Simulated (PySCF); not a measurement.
**C3H10Ge (GeHMe3): density, localisation and related maps**

Input

```
{"job": {"kind": "uv", "xc": "PBE0", "basis": "def2-SVPD", "ip": false, "nstates": 15}, "charge": 0, "multiplicity": 1}
Ge     0.006953    -0.004532     0.523948
H      0.024271    -0.000008     2.072618
C      1.847536    -0.014296    -0.137833
H      2.405503     0.850085     0.252048
H      1.854432     0.037925    -1.237290
H      2.371678    -0.931718     0.167587
C     -0.915481     1.601363    -0.108004
H     -1.959016     1.612996     0.239941
H     -0.917632     1.635100    -1.208082
H     -0.418442     2.509795     0.263487
C     -0.938332    -1.599127    -0.101552
H     -1.979576    -1.596696     0.253858
H     -0.451610    -2.515451     0.264219
H     -0.949705    -1.629255    -1.201723
```

Launched as:

```sh
OMP_NUM_THREADS=1 python probes_run.py task.json out
```

Geometry: PBE0-D3(BJ)/def2-SVP.

These are results of PBE0/def2-SVPD, SCF density, gas phase in PySCF, not measurements.

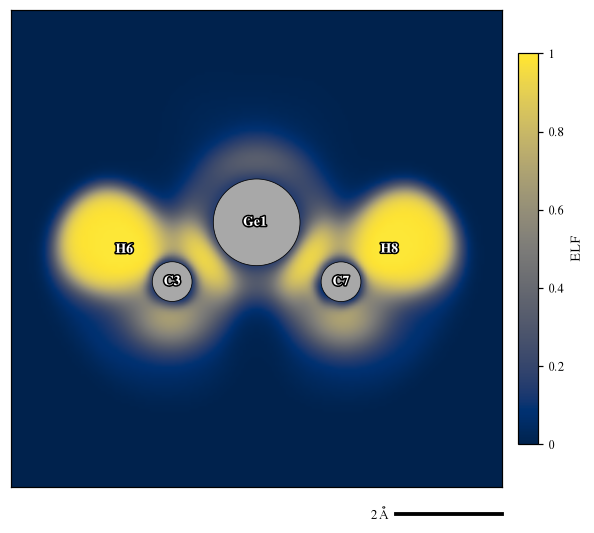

Figure 1. Electron localisation function on the plane of atoms Ge1, C3 and H6. Grey discs cover the atomic cores.

> Read the bonding off the picture.

The section cuts through Ge, C and H sites. C–Ge (1.96 Å): the ELF peaks at about 0.95 in the valence shell of C, 0.7 Å from its nucleus, and is about 0.70 at the midpoint. C–H (1.10 Å): the ELF climbs to about 1 towards the hydrogen, as it does in any bond to H (a covalent bond by its length).

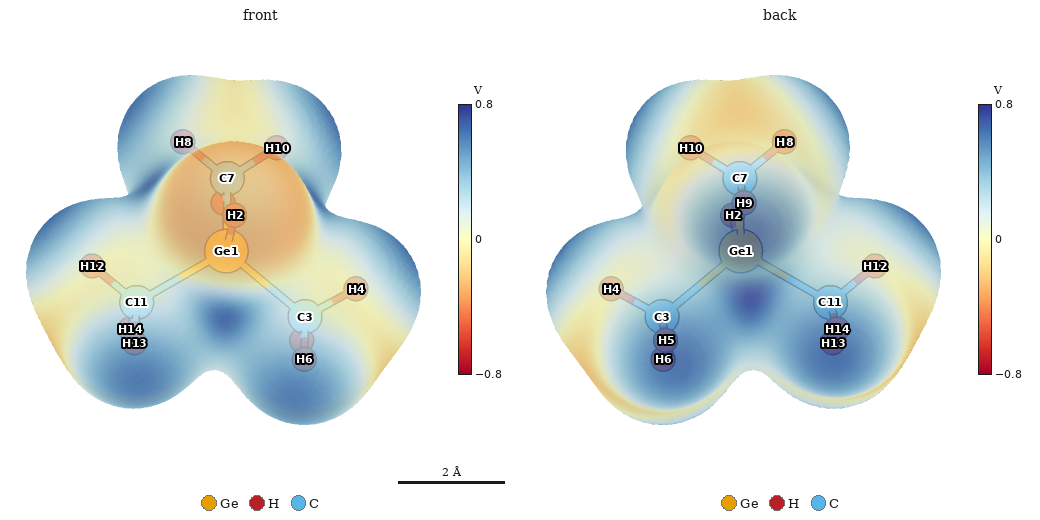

Figure 2. The electrostatic potential painted on the density surface at 0.002 e/bohr³, seen from the front and from behind; red is negative and blue positive.

> Where is the surface potential most negative and most positive?

The most negative region (about −0.3 V) lies over H2, the most positive (about +0.7 V) over Ge1, H5, H9 and H14.

> How polar is the molecule by this calculation?

Its dipole moment is 0.51 D.

Run time: the TDDFT PBE0/def2-SVPD run behind this (14 atoms in its input) took 39 s (wall time) on one thread of Arm Neoverse V1, with a peak memory of 0.84 GiB. The host was shared, so the time is rough.
